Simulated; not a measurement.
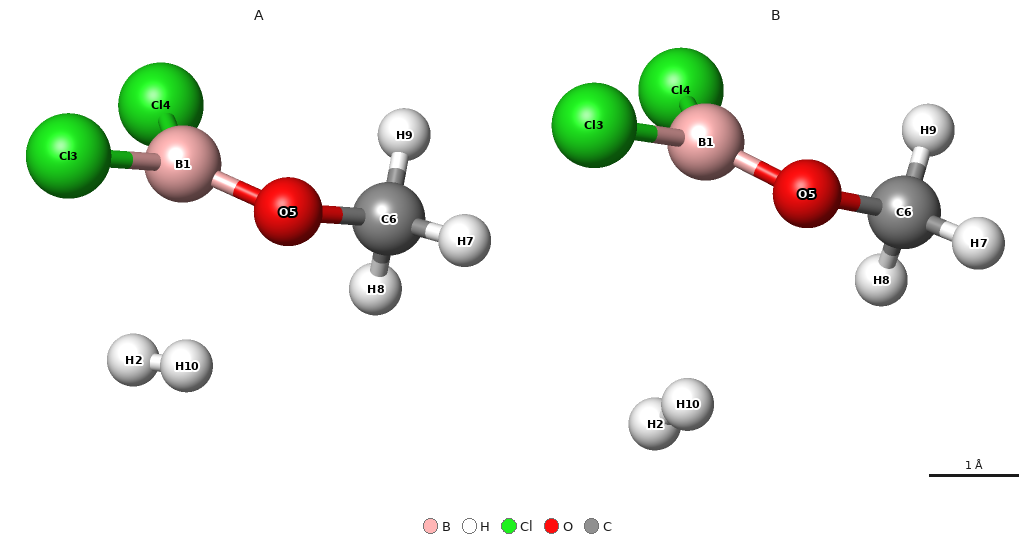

Two geometries of CH5BCl2O, drawn at one scale. One is the start of a relaxation, the other its converged end. Style: ball-and-stick. Shown at a tilt.

Theory: RKS PBE-D4/6-31G* in the program. Set-up: no spin polarisation; force threshold 0.03 eV/Å; at most 50 steps.

### Which of the two is the end point?

Structure B is the relaxed one. The run was meant to prepare an end point of a later path (reaction) calculation, from a guessed geometry; whether the relaxed structure still is that end point isn't judged here. The energy falls by 20.9 kJ/mol in 11 accepted moves (14 points after the start). Largest force component: 1.4 eV/Å at the start, 0.017 eV/Å at the end. The line search rejected the trial steps at points 8, 11, 13 of the run, counted from 0. The forces were under the threshold at step 10 (counted from 0), but the run went on from there. The largest move after the best rigid fit is that of H2, 0.78 Å. Largest moves by element: H 0.78 Å, Cl 0.37 Å, B 0.27 Å, O 0.21 Å, C 0.08 Å. Among the contacts that change: H2–H10 0.713 → 0.752 Å, B1–O5 1.376 → 1.348 Å. The run took 15 s on 2 threads of Intel(R) Xeon(R) 6975P-C (Granite Rapids) (shared host), peak memory 0.17 GiB.

Limits of the set-up: the start holds two separate molecules, 2.2 Å apart at their closest, whose relative position is a soft coordinate.
